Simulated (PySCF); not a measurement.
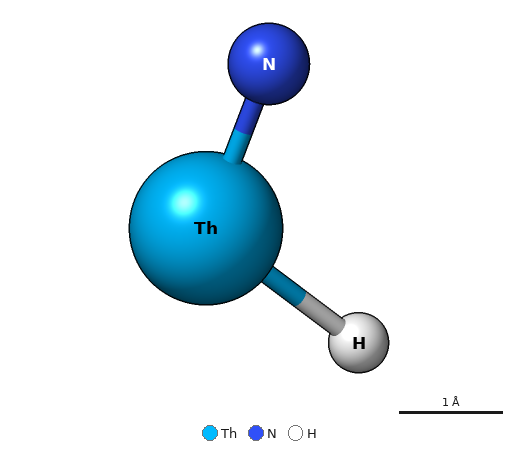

Rendered structure (ball-and-stick style). Every bond is drawn as one stick, whatever its order.

Charge 0, singlet.

Description:

The molecule is HNTh. The point group is Cs. Coordination: 1 Th bent.

The parts below concern this one geometry. Atoms keep their numbers from picture to picture. The geometry was computed by an optimisation with PBE0/RSC97/def2-TZVP with core potentials.

**Vibrations**

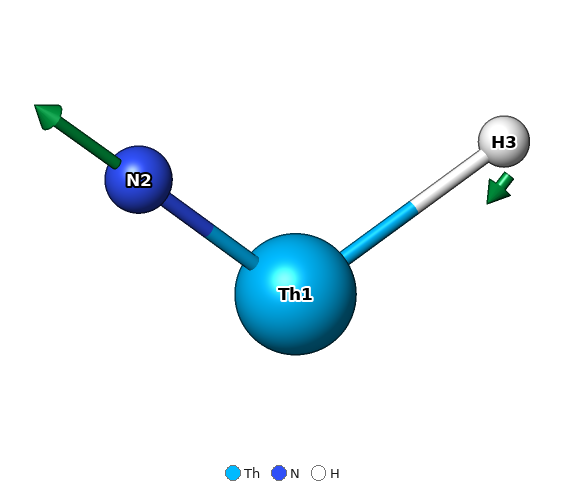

The arrows show one normal mode. Harmonic vibrations computed with RKS-based PBE0, Th Stuttgart RSC 1997 with ECP60, N def2-TZVP, H def2-TZVP; scalar-relativistic core potentials; density fitting (PySCF 2.14.0) at a stationary point of the same level.

Describe the motion.

Mostly Th–N stretching.

At what wavenumber does it lie?

991 cm⁻¹, symmetry a' in Cs, infrared intensity 148 km/mol; it is mode 2 of 3 counted from the lowest.

**Dipole moment**

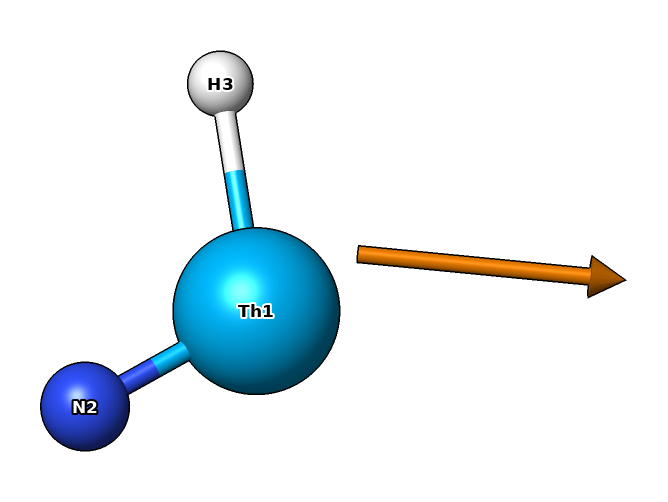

The arrow beside the molecule shows the direction of the dipole moment, from the negative to the positive end (its length means nothing). Method: RKS-based PBE0, Th Stuttgart RSC 1997 with ECP60, N def2-TZVP, H def2-TZVP; scalar-relativistic core potentials; density fitting (PySCF 2.14.0).

How large is the dipole moment?

7.12 D; it points from the side of N2 to the side of Th1 (the outermost atoms at the two ends).

**Charges**

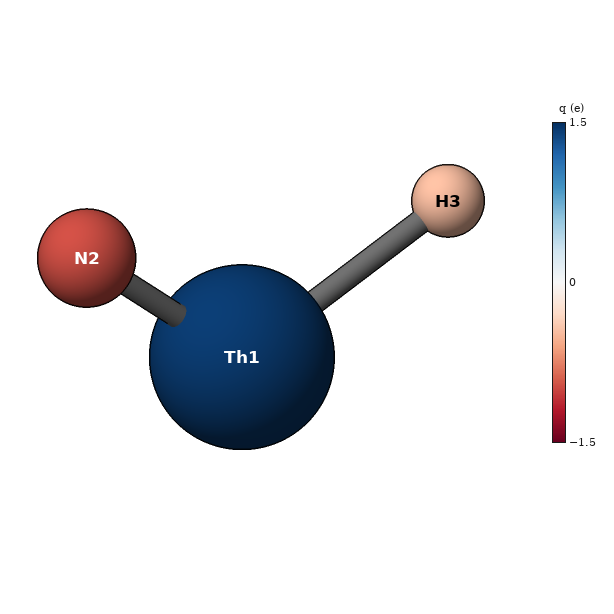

Atoms are coloured by their atomic polar tensor charges. Properties computed with RKS-based PBE0, Th Stuttgart RSC 1997 with ECP60, N def2-TZVP, H def2-TZVP; scalar-relativistic core potentials; density fitting (PySCF 2.14.0).

Give the atomic polar tensor charges atom by atom.

| atom | value (e) |
| --- | --- |
| Th1 | 1.43 |
| N2 | −0.97 |
| H3 | −0.46 |

The search tried a few shapes and spins; others may lie lower.

Time and hardware: the PySCF run behind this (3 atoms in its input) needed 38 s (wall time) on 4 threads (processor not recorded).
